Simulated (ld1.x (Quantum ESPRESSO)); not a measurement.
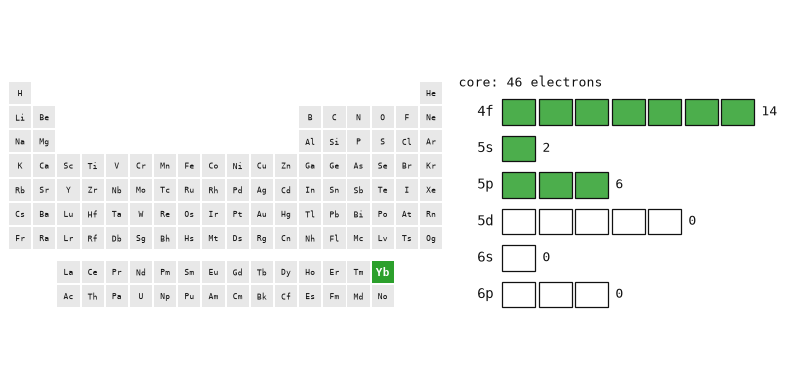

Left, the place of ytterbium in the periodic table; right, the valence shells of the reference configuration: a box for each of the 2l + 1 orbitals, shaded by the share of the shell that is filled, with the electron count at the right.

Pseudopotential generation for Yb (part 1 of 2)

- system: ytterbium (Yb, Z = 70), core [Kr] 4d10, reference valence 4f14 5s2 5p6 5d0 6s0 6p0 (an ion of charge +2), valence charge 24.
- method: TM potential, PBE, scalar-relativistic, made with ld1.x (Quantum ESPRESSO) 7.5

**The input**
```
 &input
   title='Yb', zed=70., rel=1, dft='PBE', iswitch=3,
   config='[Xe] 4f14 5d0 6s0 6p0',
   nld=4, rlderiv=2.55, eminld=-7.0, emaxld=5.0, deld=0.02
 /
 &inputp
   pseudotype=2, tm=.true., lloc=-2, rcloc=1.10,
   nlcc=.true., new_core_ps=.true.,
   file_pseudopw='Yb.UPF', file_wfcaegen='ae.wfc', file_wfcncgen='nc.wfc', file_beta='beta', file_chi='chi'
 /
4
5S  1  0   2.00   0.00  1.95  1.95  0.0
5P  2  1   6.00   0.00  2.35  2.35  0.0
5D  3  2   0.00   0.00  0.65  0.65  0.0
4F  4  3  14.00   0.00  1.20  1.20  0.0
 &test
   configts(1)='4f14 5s2 5p6 5d0 6s0 6p0'
 /
```

**Input of the test run**
```
 &input
   title='Yb', zed=70., rel=1, dft='PBE', iswitch=2,
   config='[Xe] 4f14 5d0 6s0 6p0'
 /
 &test
   file_pseudo='Yb.UPF', nconf=8,
   configts(1)='4f14 5s2 5p6 5d0 6s0 6p0',
   configts(2)='4f14 5s2 5p6 5d0 6s2 6p0',
   configts(3)='4f14 5s2 5p6 5d0 6s1 6p0',
   configts(4)='4f13 5s2 5p6 5d0 6s0 6p0',
   configts(5)='4f14 5s2 5p5 5d0 6s2 6p0',
   configts(6)='4f14 5s2 5p6 5d1 6s0 6p0',
   configts(7)='4f14 5s2 5p6 5d0.5 6s1.5 6p0',
   configts(8)='4f14 5s2 5p6 5d0 6s0 6p1'
 /
```

Run as:
```bash
ld1.x < Yb.in > Yb.out
```

**Log**
```
     Program LD1 v.7.5
     --------------------------- All-electron run ----------------------------

     Yb
     scalar relativistic calculation

     atomic number is 70.00
     dft =PBE   lsd =0 sic =0 latt =0  beta=0.20 tr2=1.0E-14
     Exchange-correlation= PBE
                           (   1   4   3   4   0   0   0)
     mesh =1269 r(mesh) =  99.63413 a.u. xmin = -7.00 dx = 0.01250
     1 Ry =  13.60569312 eV, c = 137.03599908

     n l     nl                  e(Ry)          e(Ha)          e(eV)
     1 0     1S 1( 2.00)     -4502.5656     -2251.2828    -61260.5253
     2 0     2S 1( 2.00)      -763.7302      -381.8651    -10391.0783
     2 1     2P 1( 6.00)      -673.1642      -336.5821     -9158.8653
     3 0     3S 1( 2.00)      -172.9687       -86.4843     -2353.3584
     3 1     3P 1( 6.00)      -145.6731       -72.8365     -1981.9833
     4 0     4S 1( 2.00)       -34.8882       -17.4441      -474.6777
     4 1     4P 1( 6.00)       -25.9320       -12.9660      -352.8232
     3 2     3D 1(10.00)      -112.4673       -56.2336     -1530.1955
     5 0     5S 1( 2.00)        -5.1246        -2.5623       -69.7231
     5 1     5P 1( 6.00)        -3.0981        -1.5491       -42.1518
     4 2     4D 1(10.00)       -14.1502        -7.0751      -192.5235
     4 3     4F 1(14.00)        -1.2961        -0.6480       -17.6339
     5 2     5D 1( 0.00)        -0.9834        -0.4917       -13.3801
     6 0     6S 1( 0.00)        -1.1213        -0.5606       -15.2555
     6 1     6P 1( 0.00)        -0.7682        -0.3841       -10.4523

     final scf error:  2.8E-15 reached in  35 iterations

     Etot =  -28118.238054 Ry,  -14059.119027 Ha, -382568.118120 eV

     Ekin =   30646.788537 Ry,   15323.394269 Ha,  416970.800042 eV
     Encl =  -69148.372326 Ry,  -34574.186163 Ha, -940811.533821 eV
     Eh   =   10968.309603 Ry,    5484.154802 Ha,  149231.454542 eV
     Exc  =    -584.963869 Ry,    -292.481934 Ha,   -7958.838884 eV

     normalization and overlap integrals

     s(1S/1S) =  1.000000  <r> =   0.0197  <r2> =    0.0005  r(max) =   0.0123
     s(2S/2S) =  1.000000  <r> =   0.0833  <r2> =    0.0082  r(max) =   0.0708
     s(2P/2P) =  1.000000  <r> =   0.0741  <r2> =    0.0067  r(max) =   0.0572
     s(3S/3S) =  1.000000  <r> =   0.2167  <r2> =    0.0537  r(max) =   0.1997
     s(3P/3P) =  1.000000  <r> =   0.2162  <r2> =    0.0542  r(max) =   0.1972
     s(4S/4S) =  1.000000  <r> =   0.4879  <r2> =    0.2688  r(max) =   0.4557
     s(4P/4P) =  1.000000  <r> =   0.5183  <r2> =    0.3058  r(max) =   0.4790
     s(3D/3D) =  1.000000  <r> =   0.1961  <r2> =    0.0451  r(max) =   0.1595
     s(5S/5S) =  1.000000  <r> =   1.2073  <r2> =    1.6428  r(max) =   1.0661
     s(5P/5P) =  1.000000  <r> =   1.4402  <r2> =    2.3631  r(max) =   1.2386
     s(4D/4D) =  1.000000  <r> =   0.5602  <r2> =    0.3646  r(max) =   0.4912
     s(4F/4F) =  1.000000  <r> =   0.7802  <r2> =    0.8353  r(max) =   0.4851
     s(5D/5D) =  1.000000  <r> =   2.4237  <r2> =    6.9460  r(max) =   1.8478
     s(6S/6S) =  1.000000  <r> =   3.2266  <r2> =   11.6436  r(max) =   2.8980
     s(6P/6P) =  1.000000  <r> =   4.0229  <r2> =   18.1451  r(max) =   3.5841

     ------------------------ End of All-electron run ------------------------

     --------------------- Generating NC pseudopotential ---------------------

      Generating local potential from pseudized AE potential:
      Matching radius rcloc =   1.1000
      Enforcing V''(0)=0 (lloc=-2)

      Local pseudo, rcloc= 1.107 Estimated cut-off energy=    25.89 Ry

      Computing core charge for nlcc:

       r > 0.60 : true rho core
      Core charge pseudized with two Bessel functions
      Integrated core pseudo-charge :  26.38

      Wfc   5S  rcut= 1.967  Using Troullier-Martins method

      Wfc   5P  rcut= 2.343  Using Troullier-Martins method

      Wfc   5D  rcut= 0.655  Using Troullier-Martins method

      Wfc   4F  rcut= 1.193  Using Troullier-Martins method

     ------------------- End of pseudopotential generation -------------------

     --------------------------- All-electron run ----------------------------

     Yb
     scalar relativistic calculation

     atomic number is 70.00
     dft =PBE   lsd =0 sic =0 latt =0  beta=0.20 tr2=1.0E-14
     Exchange-correlation= PBE
                           (   1   4   3   4   0   0   0)
     mesh =1269 r(mesh) =  99.63413 a.u. xmin = -7.00 dx = 0.01250
     1 Ry =  13.60569312 eV, c = 137.03599908

     n l     nl                  e(Ry)          e(Ha)          e(eV)
     1 0     1S 1( 2.00)     -4502.5656     -2251.2828    -61260.5253
     2 0     2S 1( 2.00)      -763.7302      -381.8651    -10391.0783
     2 1     2P 1( 6.00)      -673.1642      -336.5821     -9158.8653
     3 0     3S 1( 2.00)      -172.9687       -86.4843     -2353.3584
     3 1     3P 1( 6.00)      -145.6731       -72.8365     -1981.9833
     4 0     4S 1( 2.00)       -34.8882       -17.4441      -474.6777
     4 1     4P 1( 6.00)       -25.9320       -12.9660      -352.8232
     3 2     3D 1(10.00)      -112.4673       -56.2336     -1530.1955
     5 0     5S 1( 2.00)        -5.1246        -2.5623       -69.7231
     5 1     5P 1( 6.00)        -3.0981        -1.5491       -42.1518
     4 2     4D 1(10.00)       -14.1502        -7.0751      -192.5235
     4 3     4F 1(14.00)        -1.2961        -0.6480       -17.6339
     5 2     5D 1( 0.00)        -0.9834        -0.4917       -13.3801
     6 0     6S 1( 0.00)        -1.1213        -0.5606       -15.2555
     6 1     6P 1( 0.00)        -0.7682        -0.3841       -10.4523

     final scf error:  2.8E-15 reached in  35 iterations

     Etot =  -28118.238054 Ry,  -14059.119027 Ha, -382568.118120 eV

     Ekin =   30646.788537 Ry,   15323.394269 Ha,  416970.800042 eV
     Encl =  -69148.372326 Ry,  -34574.186163 Ha, -940811.533821 eV
     Eh   =   10968.309603 Ry,    5484.154802 Ha,  149231.454542 eV
     Exc  =    -584.963869 Ry,    -292.481934 Ha,   -7958.838884 eV

     normalization and overlap integrals

     s(1S/1S) =  1.000000  <r> =   0.0197  <r2> =    0.0005  r(max) =   0.0123
     s(2S/2S) =  1.000000  <r> =   0.0833  <r2> =    0.0082  r(max) =   0.0708
     s(2P/2P) =  1.000000  <r> =   0.0741  <r2> =    0.0067  r(max) =   0.0572
     s(3S/3S) =  1.000000  <r> =   0.2167  <r2> =    0.0537  r(max) =   0.1997
     s(3P/3P) =  1.000000  <r> =   0.2162  <r2> =    0.0542  r(max) =   0.1972
     s(4S/4S) =  1.000000  <r> =   0.4879  <r2> =    0.2688  r(max) =   0.4557
     s(4P/4P) =  1.000000  <r> =   0.5183  <r2> =    0.3058  r(max) =   0.4790
     s(3D/3D) =  1.000000  <r> =   0.1961  <r2> =    0.0451  r(max) =   0.1595
     s(5S/5S) =  1.000000  <r> =   1.2073  <r2> =    1.6428  r(max) =   1.0661
     s(5P/5P) =  1.000000  <r> =   1.4402  <r2> =    2.3631  r(max) =   1.2386
     s(4D/4D) =  1.000000  <r> =   0.5602  <r2> =    0.3646  r(max) =   0.4912
     s(4F/4F) =  1.000000  <r> =   0.7802  <r2> =    0.8353  r(max) =   0.4851
     s(5D/5D) =  1.000000  <r> =   2.4237  <r2> =    6.9460  r(max) =   1.8478
     s(6S/6S) =  1.000000  <r> =   3.2266  <r2> =   11.6436  r(max) =   2.8980
     s(6P/6P) =  1.000000  <r> =   4.0229  <r2> =   18.1451  r(max) =   3.5841

     ------------------------ End of All-electron run ------------------------

     Computing logarithmic derivative in   2.54155

       Warning: n=3, l=2 expected 0 nodes, found 1
       Setting wfc to zero for this iteration
       (This warning will only be printed once per wavefunction)

     Computing logarithmic derivative in   2.54155
     Computing the partial wave expansion
     R is outside the sphere for l=    0 j= 0.00
     R is outside the sphere for l=    1 j= 0.00
     R is outside the sphere for l=    2 j= 0.00
     R is outside the sphere for l=    3 j= 0.00

     ---------------------- Testing the pseudopotential ----------------------

     Yb
     scalar relativistic calculation

     atomic number is 70.00   valence charge is 24.00
     dft =PBE   lsd =0 sic =0 latt =0  beta=0.20 tr2=1.0E-14
     mesh =1269 r(mesh) =  99.63413 xmin = -7.00 dx = 0.01250

     n l     nl             e AE (Ry)        e PS (Ry)    De AE-PS (Ry)
     4 3     4F   1(14.00)       -1.29606       -1.29606       -0.00001
     1 0     5S   1( 2.00)       -5.12455       -5.12455       -0.00000
     2 1     5P   1( 6.00)       -3.09810       -3.09810        0.00000
     3 2     5D   1( 0.00)       -0.98342       -0.98342        0.00000
     2 0     6S   1( 0.00)       -1.12126       -1.41084        0.28958  !
     3 1     6P   1( 0.00)       -0.76823       -0.77761        0.00938  !

     eps = 4.8E-15  iter = 11

     Etot =  -28118.238054 Ry,  -14059.119027 Ha, -382568.118120 eV
     Etotps =  -592.961537 Ry,    -296.480769 Ha,   -8067.652711 eV

     Ekin =     533.388907 Ry,     266.694454 Ha,    7257.125786 eV
     Encl =   -1116.473449 Ry,    -558.236724 Ha,  -15190.395125 eV
     Ehrt =     442.132609 Ry,     221.066305 Ha,    6015.520603 eV
     Ecxc =    -174.655819 Ry,     -87.327910 Ha,   -2376.313478 eV
     (Ecc =    -111.356802 Ry,     -55.678401 Ha,   -1515.086472 eV)
     Epseu=    -277.353786 Ry,    -138.676893 Ha,   -3773.590496 eV

     ---------------------- End of pseudopotential test ----------------------
```

**Output of the test run (extracts)**
```
     ---------------------- Testing the pseudopotential ----------------------

     Yb
     scalar relativistic calculation

     atomic number is 70.00   valence charge is 24.00
     dft =PBE   lsd =0 sic =0 latt =0  beta=0.20 tr2=1.0E-14
     mesh =1269 r(mesh) =  99.63413 xmin = -7.00 dx = 0.01250

     n l     nl             e AE (Ry)        e PS (Ry)    De AE-PS (Ry)
     4 3     4F   1(14.00)       -1.29606       -1.29606       -0.00001
     1 0     5S   1( 2.00)       -5.12455       -5.12455       -0.00000
     2 1     5P   1( 6.00)       -3.09810       -3.09810        0.00000
     3 2     5D   1( 0.00)       -0.98342       -0.98342        0.00000
     2 0     6S   1( 0.00)       -1.12126       -1.41084        0.28958  !
     3 1     6P   1( 0.00)       -0.76823       -0.77761        0.00938  !

     eps = 8.3E-15  iter =  9

     Etot =  -28118.238053 Ry,  -14059.119027 Ha, -382568.118113 eV
     Etotps =  -592.961546 Ry,    -296.480773 Ha,   -8067.652830 eV

     Ekin =     533.388896 Ry,     266.694448 Ha,    7257.125632 eV
     Encl =   -1116.473451 Ry,    -558.236726 Ha,  -15190.395157 eV
     Ehrt =     442.132611 Ry,     221.066306 Ha,    6015.520628 eV
     Ecxc =    -174.655819 Ry,     -87.327910 Ha,   -2376.313478 eV
     (Ecc =    -111.356802 Ry,     -55.678401 Ha,   -1515.086472 eV)
     Epseu=    -277.353783 Ry,    -138.676891 Ha,   -3773.590455 eV

     ---------------------- End of pseudopotential test ----------------------

     ---------------------- Testing the pseudopotential ----------------------

     Yb
     scalar relativistic calculation

     atomic number is 70.00   valence charge is 24.00
     dft =PBE   lsd =0 sic =0 latt =0  beta=0.20 tr2=1.0E-14
     mesh =1269 r(mesh) =  99.63413 xmin = -7.00 dx = 0.01250

     n l     nl             e AE (Ry)        e PS (Ry)    De AE-PS (Ry)
     4 3     4F   1(14.00)       -0.22136       -0.00000       -0.22136  !
     1 0     5S   1( 2.00)       -4.03678       -3.85657       -0.18021  !
     2 1     5P   1( 6.00)       -2.01541       -1.85797       -0.15744  !
     3 2     5D   1( 0.00)       -0.04894       -0.04894        0.00000
     2 0     6S   1( 2.00)       -0.28800       -0.31690        0.02890  !
     3 1     6P   1( 0.00)       -0.08127       -0.04749       -0.03378  !

     eps = 7.8E-15  iter = 43

     Etot =  -28119.618122 Ry,  -14059.809061 Ha, -382586.894904 eV
     Etotps =  -594.574460 Ry,    -297.287230 Ha,   -8089.597641 eV
     dEtot_ae =      -1.380069 Ry
     dEtot_ps =      -1.612914 Ry,   Delta E=       0.232845 Ry

     Ekin =     522.690745 Ry,     261.345373 Ha,    7111.569879 eV
     Encl =   -1147.326969 Ry,    -573.663485 Ha,  -15610.178654 eV
     Ehrt =     471.423780 Ry,     235.711890 Ha,    6414.047284 eV
     Ecxc =    -175.758161 Ry,     -87.879080 Ha,   -2391.311597 eV
     (Ecc =    -111.356802 Ry,     -55.678401 Ha,   -1515.086472 eV)
     Epseu=    -265.603856 Ry,    -132.801928 Ha,   -3613.724552 eV

     ---------------------- End of pseudopotential test ----------------------

     ---------------------- Testing the pseudopotential ----------------------

     Yb
     scalar relativistic calculation

     atomic number is 70.00   valence charge is 24.00
     dft =PBE   lsd =0 sic =0 latt =0  beta=0.20 tr2=1.0E-14
     mesh =1269 r(mesh) =  99.63413 xmin = -7.00 dx = 0.01250

     n l     nl             e AE (Ry)        e PS (Ry)    De AE-PS (Ry)
     4 3     4F   1(14.00)       -0.71593       -0.54318       -0.17275  !
     1 0     5S   1( 2.00)       -4.53711       -4.40043       -0.13668  !
     2 1     5P   1( 6.00)       -2.51482       -2.39818       -0.11663  !
     3 2     5D   1( 0.00)       -0.47471       -0.47471        0.00000
     2 0     6S   1( 1.00)       -0.68165       -0.77922        0.09756  !
     3 1     6P   1( 0.00)       -0.40642       -0.37263       -0.03379  !

     eps = 3.8E-15  iter = 19

     Etot =  -28119.138079 Ry,  -14059.569039 Ha, -382580.363581 eV
     Etotps =  -594.036397 Ry,    -297.018198 Ha,   -8082.276916 eV
     dEtot_ae =      -0.900025 Ry
     dEtot_ps =      -1.074850 Ry,   Delta E=       0.174825 Ry

     Ekin =     526.280159 Ry,     263.140079 Ha,    7160.406338 eV
     Encl =   -1134.382242 Ry,    -567.191121 Ha,  -15434.056670 eV
     Ehrt =     458.719309 Ry,     229.359654 Ha,    6241.194145 eV
     Ecxc =    -175.383429 Ry,     -87.691714 Ha,   -2386.213108 eV
     (Ecc =    -111.356802 Ry,     -55.678401 Ha,   -1515.086472 eV)
     Epseu=    -269.270194 Ry,    -134.635097 Ha,   -3663.607621 eV

     ---------------------- End of pseudopotential test ----------------------

     ---------------------- Testing the pseudopotential ----------------------

     Yb
     scalar relativistic calculation

     atomic number is 70.00   valence charge is 24.00
     dft =PBE   lsd =0 sic =0 latt =0  beta=0.20 tr2=1.0E-14
     mesh =1269 r(mesh) =  99.63413 xmin = -7.00 dx = 0.01250

     n l     nl             e AE (Ry)        e PS (Ry)    De AE-PS (Ry)
     4 3     4F   1(13.00)       -2.64555       -2.61873       -0.02682  !
     1 0     5S   1( 2.00)       -6.30397       -6.31371        0.00974  !
     2 1     5P   1( 6.00)       -4.19685       -4.19609       -0.00076
     3 2     5D   1( 0.00)       -1.84198       -1.84198        0.00000
     2 0     6S   1( 0.00)       -1.78208       -1.78208        0.00000
     3 1     6P   1( 0.00)       -1.32428       -1.35235        0.02807  !

     eps = 7.1E-15  iter = 18

     Etot =  -28116.284060 Ry,  -14058.142030 Ha, -382541.532677 eV
     Etotps =  -591.021284 Ry,    -295.510642 Ha,   -8041.254220 eV
     dEtot_ae =       1.953994 Ry
     dEtot_ps =       1.940262 Ry,   Delta E=       0.013731 Ry

     Ekin =     517.992744 Ry,     258.996372 Ha,    7047.650318 eV
     Encl =   -1083.734025 Ry,    -541.867013 Ha,  -14744.952576 eV
     Ehrt =     414.962709 Ry,     207.481354 Ha,    5645.855273 eV
     Ecxc =    -173.077087 Ry,     -86.538544 Ha,   -2354.833737 eV
     (Ecc =    -111.356802 Ry,     -55.678401 Ha,   -1515.086472 eV)
     Epseu=    -267.165624 Ry,    -133.582812 Ha,   -3634.973498 eV

     ---------------------- End of pseudopotential test ----------------------

     ---------------------- Testing the pseudopotential ----------------------

     Yb
     scalar relativistic calculation

     atomic number is 70.00   valence charge is 24.00
     dft =PBE   lsd =0 sic =0 latt =0  beta=0.20 tr2=1.0E-14
     mesh =1269 r(mesh) =  99.63413 xmin = -7.00 dx = 0.01250

     n l     nl             e AE (Ry)        e PS (Ry)    De AE-PS (Ry)
     4 3     4F   1(14.00)       -1.10485       -0.74134       -0.36351  !
     1 0     5S   1( 2.00)       -4.92390       -4.64077       -0.28312  !
     2 1     5P   1( 5.00)       -2.86278       -2.62947       -0.23331  !
     3 2     5D   1( 0.00)       -0.67359       -0.67359        0.00000
     2 0     6S   1( 2.00)       -0.80129       -0.86419        0.06290  !
     3 1     6P   1( 0.00)       -0.47919       -0.41745       -0.06174  !

     eps = 3.4E-15  iter = 20

     Etot =  -28117.193437 Ry,  -14058.596719 Ha, -382553.905384 eV
     Etotps =  -592.344077 Ry,    -296.172038 Ha,   -8059.251732 eV
     dEtot_ae =       1.044616 Ry
     dEtot_ps =       0.617469 Ry,   Delta E=       0.427147 Ry

     Ekin =     524.638149 Ry,     262.319074 Ha,    7138.065653 eV
     Encl =   -1128.939735 Ry,    -564.469868 Ha,  -15360.007589 eV
     Ehrt =     453.877303 Ry,     226.938652 Ha,    6175.315303 eV
     Ecxc =    -175.450159 Ry,     -87.725080 Ha,   -2387.121028 eV
     (Ecc =    -111.356802 Ry,     -55.678401 Ha,   -1515.086472 eV)
     Epseu=    -266.469634 Ry,    -133.234817 Ha,   -3625.504072 eV

     ---------------------- End of pseudopotential test ----------------------

     ---------------------- Testing the pseudopotential ----------------------

     Yb
     scalar relativistic calculation

     atomic number is 70.00   valence charge is 24.00
     dft =PBE   lsd =0 sic =0 latt =0  beta=0.20 tr2=1.0E-14
     mesh =1269 r(mesh) =  99.63413 xmin = -7.00 dx = 0.01250

     n l     nl             e AE (Ry)        e PS (Ry)    De AE-PS (Ry)
     4 3     4F   1(14.00)       -0.61339       -0.02078       -0.59260  !
     1 0     5S   1( 2.00)       -4.42611       -0.92389       -3.50222  !
     2 1     5P   1( 6.00)       -2.41061       -0.10412       -2.30649  !
     3 2     5D   1( 1.00)       -0.41262       -0.12379       -0.28883  !
     2 0     6S   1( 0.00)       -0.63741       -0.63741        0.00000
     3 1     6P   1( 0.00)       -0.37818       -0.37818        0.00000

     eps = 4.1E-15  iter = 34

     Etot =  -28118.921872 Ry,  -14059.460936 Ha, -382577.421942 eV
     Etotps =  -114.244064 Ry,     -57.122032 Ha,   -1554.369674 eV
     dEtot_ae =      -0.683819 Ry
     dEtot_ps =     478.717482 Ry,   Delta E=    -479.401301 Ry

     Ekin =      -2.887262 Ry,      -1.443631 Ha,     -39.283202 eV
     Encl =       0.000000 Ry,       0.000000 Ha,       0.000000 eV
     Ehrt =       0.000000 Ry,       0.000000 Ha,       0.000000 eV
     Ecxc =    -111.356802 Ry,     -55.678401 Ha,   -1515.086472 eV
     (Ecc =    -111.356802 Ry,     -55.678401 Ha,   -1515.086472 eV)

     ---------------------- End of pseudopotential test ----------------------
```

(Continued in part 2.) Outcome of the run: generated, with a ghost state; ld1.x warns of wrong node counts.

The run behind this took 5 s on one thread (processor not recorded).
